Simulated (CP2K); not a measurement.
# C4H5 (SMILES C[C]1C=C1) at PM6

Aim: the energy difference between two shapes of C4H5 at PM6, from 2 runs. 

The calculation is run with CP2K 2026.2.

4 further runs of the same task are left out: 1 that didn't finish, 3 set aside as unsound or not needed.

## (1) The system as given

C4H5: 9 atoms, total charge 0, spin state doublet. As SMILES, `C[C]1C=C1`. The coordinates come from a GFN2-xTB relaxation.

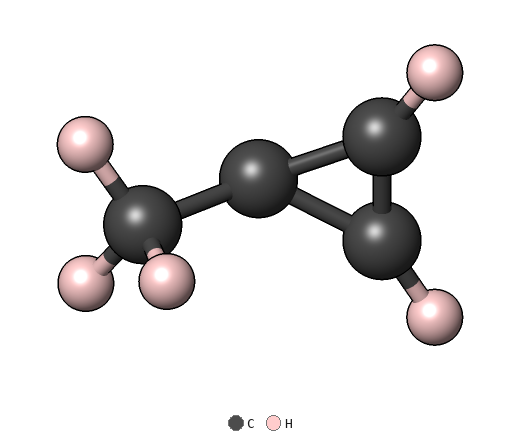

The structure, seen from a chosen angle (carbon dark grey, hydrogen pink).

## (2) Energy and gradient at PM6

molecule.pdb

```
HETATM    1 C    MOL A   1       0.388   1.130  -0.527  1.00  0.00           C
HETATM    2 C    MOL A   1      -0.478  -0.060  -0.297  1.00  0.00           C
HETATM    3 C    MOL A   1      -0.123  -1.454   0.007  1.00  0.00           C
HETATM    4 C    MOL A   1      -0.788  -0.791   0.940  1.00  0.00           C
HETATM    5 H    MOL A   1       0.715   1.161  -1.565  1.00  0.00           H
HETATM    6 H    MOL A   1      -0.164   2.043  -0.311  1.00  0.00           H
HETATM    7 H    MOL A   1       1.281   1.112   0.111  1.00  0.00           H
HETATM    8 H    MOL A   1       0.369  -2.353  -0.279  1.00  0.00           H
HETATM    9 H    MOL A   1      -1.200  -0.788   1.920  1.00  0.00           H
END
```

job.inp

```
&GLOBAL
 PROJECT job
 RUN_TYPE ENERGY_FORCE
 PRINT_LEVEL MEDIUM
&END

&FORCE_EVAL
 METHOD Quickstep
 &DFT
  MULTIPLICITY 2
  UKS T
  &QS
   METHOD PM6
   EPS_DEFAULT 1.0E-10
   &SE
    &COULOMB
     CUTOFF [angstrom] 50
     RC_RANGE [angstrom] 0
    &END
    &EXCHANGE
     CUTOFF [angstrom] 50
     RC_RANGE [angstrom] 0
    &END
   &END
  &END
  &POISSON
   PERIODIC NONE
   POISSON_SOLVER ANALYTIC
  &END
  &SCF
   SCF_GUESS ATOMIC
   EPS_SCF 1.0E-07
   MAX_SCF 50
   &OT
    MINIMIZER DIIS
    PRECONDITIONER FULL_ALL
   &END
   &OUTER_SCF
    EPS_SCF 1.0E-07
    MAX_SCF 8
   &END
  &END
  &PRINT
   &MOMENTS
    PERIODIC F
    REFERENCE COM
    MAX_MOMENT 1
   &END
   &MO_CUBES
    NLUMO 3
    NHOMO -1
    WRITE_CUBE F
   &END
   &HIRSHFELD OFF
   &END
  &END
 &END
 &SUBSYS
  &CELL
   ABC 14.5 16.4 15.5
   PERIODIC NONE
  &END
  &TOPOLOGY
   COORD_FILE_NAME molecule.pdb
   COORD_FILE_FORMAT PDB
   CONN_FILE_FORMAT OFF
   &CENTER_COORDINATES
   &END
  &END
 &END
 &PRINT
  &FORCES ON
  &END
 &END
&END
```

Command:

```bash
$ OMP_NUM_THREADS=1 cp2k.psmp job.inp > job.out
```

The log of the run:

```text
CP2K| version string:                                       CP2K version 2026.2
[...]
 GLOBAL| Method name                                                        CP2K
[...]
 GLOBAL| Run type                                                   ENERGY_FORCE
[...]
                             - Atoms:                                          9
[...]
                             - Spherical basis functions:                     21
[...]
 Number of electrons:                                                         11
[...]
     1 OT DIIS     0.15E+00    0.0     0.16599416       -16.0138829941 -1.60E+01
[...]
    19 OT DIIS     0.15E+00    0.0     0.00000008       -20.3636141440 -2.03E-11
  *** SCF run converged in    19 steps ***
  Core-core repulsion energy [eV]:                           1259.58312841430097
  Core Hamiltonian energy [eV]:                              -883.25628785724916
  Two-electron integral energy [eV]:                        -1860.89792347434786
  Electronic energy [eV]:                                   -1813.70524959442287
  Total energy [eV]:                                         -554.12212118012201
  Atomic reference energy [eV]:                               557.97985664571502
  Heat of formation [kcal/mol]:                                88.96150027552437
[...]
 SE_DIPOLE| Moment [Debye]         -1.03856024       0.04109015      -0.76701097
 SE_DIPOLE| Derivative [a.u.]       0.00000000       0.00000000       0.00000000
 *** WARNING in qs_scf_post_se.F:140 :: Printing of MO cube files not ***
 *** implemented for Semi-Empirical method.                           ***
 ENERGY| Total FORCE_EVAL ( QS ) energy [hartree]            -20.363614144035097
 FORCES| Atomic forces [hartree/bohr]
 FORCES|   Atom     x               y               z               |f|
 FORCES|      1 -2.04915725E-02 -1.66057048E-02 -2.84870333E-03   2.65286465E-02
 FORCES|      2  3.19517904E-02  5.41245357E-04  2.20708347E-02   3.88372450E-02
 FORCES|      3  4.38793061E-03 -7.40878059E-03 -1.31697677E-02   1.57348895E-02
 FORCES|      4 -1.08292932E-02  7.94786190E-03  7.94276065E-03   1.56054333E-02
 FORCES|      5  1.94560016E-03  1.46628514E-03 -5.04258868E-03   5.60027256E-03
 FORCES|      6 -1.86393282E-03  5.34367002E-03  3.90323224E-04   5.67286586E-03
 FORCES|      7 -2.46589147E-04 -1.03676257E-03  5.76310571E-04   1.21153486E-03
 FORCES|      8 -4.50006067E-03  7.05511618E-03 -2.18844165E-03   8.64953682E-03
 FORCES|      9 -3.53872773E-04  2.69706936E-03 -7.73072770E-03   8.19533769E-03
 FORCES| Sum     5.55111512E-17 -1.66533454E-16  1.80411242E-16
 FORCES| Total atomic force                                       2.51720272E-16
[...]
```

It took 1.9 s on 1 thread of Arm Neoverse N1, shared host; peak memory 0.14 GiB.

## (3) The distorted shape, same level

molecule.pdb

```
HETATM    1 C    MOL A   1       0.442   0.968  -0.435  1.00  0.00           C
HETATM    2 C    MOL A   1      -0.410  -0.093  -0.331  1.00  0.00           C
HETATM    3 C    MOL A   1      -0.158  -1.481  -0.020  1.00  0.00           C
HETATM    4 C    MOL A   1      -0.822  -0.675   0.694  1.00  0.00           C
HETATM    5 H    MOL A   1       0.790   1.031  -1.682  1.00  0.00           H
HETATM    6 H    MOL A   1      -0.134   2.019  -0.269  1.00  0.00           H
HETATM    7 H    MOL A   1       1.177   1.255  -0.024  1.00  0.00           H
HETATM    8 H    MOL A   1       0.348  -2.309  -0.130  1.00  0.00           H
HETATM    9 H    MOL A   1      -1.131  -0.759   1.890  1.00  0.00           H
END
```

gas.inp

```
&FORCE_EVAL
   METHOD Quickstep
   &DFT
      CHARGE 0
      MULTIPLICITY 2
      SPIN_POLARIZED T
      ! Quickstep
      &QS
         METHOD PM6
         EPS_DEFAULT 1.0E-10
         &SE
            &COULOMB
               CUTOFF [angstrom] 50
               RC_RANGE [angstrom] 0
            &END COULOMB
            &EXCHANGE
               CUTOFF [angstrom] 50
               RC_RANGE [angstrom] 0
            &END EXCHANGE
         &END SE
      &END QS
      &POISSON
         PERIODIC NONE
         POISSON_SOLVER ANALYTIC
      &END POISSON
      &SCF
         SCF_GUESS ATOMIC
         EPS_SCF 1.0E-07
         MAX_SCF 50
         &OT ON
            MINIMIZER DIIS
            PRECONDITIONER FULL_ALL
         &END OT
         &OUTER_SCF
            EPS_SCF 1.0E-07
            MAX_SCF 8
         &END OUTER_SCF
      &END SCF
      &PRINT
         &MOMENTS
            PERIODIC F
            REFERENCE COM
            MAX_MOMENT 1
         &END MOMENTS
         &MO_CUBES
            NLUMO 3
            NHOMO -1
            WRITE_CUBE F
         &END MO_CUBES
         &HIRSHFELD OFF
         &END HIRSHFELD
      &END PRINT
   &END DFT
   ! atoms, cell and kinds
   &SUBSYS
      ! vacuum box
      &CELL
         ABC [angstrom] 14.3 16.3 15.6
         PERIODIC NONE
      &END CELL
      &TOPOLOGY
         COORD_FILE_NAME molecule.pdb
         COORD_FILE_FORMAT PDB
         CONN_FILE_FORMAT OFF
         &CENTER_COORDINATES
         &END CENTER_COORDINATES
      &END TOPOLOGY
   &END SUBSYS
   &PRINT
      &FORCES ON
      &END FORCES
   &END PRINT
&END FORCE_EVAL

&GLOBAL
   PROJECT gas
   RUN_TYPE ENERGY_FORCE
   PRINT_LEVEL MEDIUM
&END GLOBAL
```

Command:

```bash
$ OMP_NUM_THREADS=1 cp2k.psmp gas.inp > gas.out
```

The log of the run:

```text
CP2K| version string:                                       CP2K version 2026.2
[...]
 GLOBAL| Method name                                                        CP2K
[...]
 GLOBAL| Run type                                                   ENERGY_FORCE
[...]
                             - Atoms:                                          9
[...]
                             - Spherical basis functions:                     21
[...]
 Number of electrons:                                                         11
[...]
     1 OT DIIS     0.15E+00    0.0     0.16751566       -15.7361150765 -1.57E+01
[...]
    21 OT DIIS     0.15E+00    0.0     0.00000003       -20.2330656324 -5.19E-12
  *** SCF run converged in    21 steps ***
  Core-core repulsion energy [eV]:                           1310.03920496104433
  Core Hamiltonian energy [eV]:                              -888.04358397796238
  Two-electron integral energy [eV]:                        -1945.13067300417856
  Electronic energy [eV]:                                   -1860.60892048005189
  Total energy [eV]:                                         -550.56971551900722
  Atomic reference energy [eV]:                               557.97985664571502
  Heat of formation [kcal/mol]:                               170.88192743251057
[...]
 SE_DIPOLE| Moment [Debye]         -0.61128863      -0.92782408      -0.97630387
 SE_DIPOLE| Derivative [a.u.]       0.00000000       0.00000000       0.00000000
 *** WARNING in qs_scf_post_se.F:140 :: Printing of MO cube files not ***
 *** implemented for Semi-Empirical method.                           ***
 ENERGY| Total FORCE_EVAL ( QS ) energy [hartree]            -20.233065632432194
 FORCES| Atomic forces [hartree/bohr]
 FORCES|   Atom     x               y               z               |f|
 FORCES|      1 -4.96141539E-02  1.10764964E-01 -1.58973954E-01   2.00007899E-01
 FORCES|      2  4.73939156E-02  8.15887597E-02 -1.50434591E-01   1.77576674E-01
 FORCES|      3  5.82835283E-02 -9.97726144E-02 -7.10699603E-02   1.35655754E-01
 FORCES|      4 -1.67947696E-01 -4.76309092E-02  3.47585950E-01   3.88961598E-01
 FORCES|      5 -1.68075029E-02 -1.36349996E-03  5.95354653E-02   6.18774831E-02
 FORCES|      6  7.37991562E-03 -3.08533521E-02 -1.01202983E-02   3.32988428E-02
 FORCES|      7  1.01772879E-01  1.02890978E-02  6.44021894E-02   1.20876906E-01
 FORCES|      8  1.85017837E-02 -3.73414941E-02 -1.42463160E-02   4.40415792E-02
 FORCES|      9  1.03733060E-03  1.43190481E-02 -6.66784856E-02   6.82065366E-02
 FORCES| Sum    -2.22044605E-16 -7.49400542E-16  1.27675648E-15
 FORCES| Total atomic force                                       1.49700103E-15
[...]
```

Run time: 1.9 s. Hardware: 1 thread of Arm Neoverse N1, shared host; peak memory 0.14 GiB.

## (4) Summary of results

At PM6:

| quantity | value |
| --- | --- |
| first shape: total energy | -20.36361 Eh |
| first shape: dipole moment | 1.29 D |
| first shape: heat of formation at this unrelaxed shape | 89.0 kcal/mol |
| first shape: largest force on an atom | 1.997 eV/Å |
| distorted shape: total energy | -20.23307 Eh |
| distorted shape: dipole moment | 1.48 D |
| distorted shape: heat of formation at this unrelaxed shape | 170.9 kcal/mol |
| distorted shape: largest force on an atom | 20.001 eV/Å |
| energy change with the atoms displaced | 3.552 eV |

**Reading.** With the atoms displaced the energy rises by 3.55 eV (343 kJ/mol). The first shape isn't relaxed at this level, so the change isn't measured from a minimum. The largest force (first shape) is 2.00 eV/Å: the shape isn't a stationary point for this species at this level.
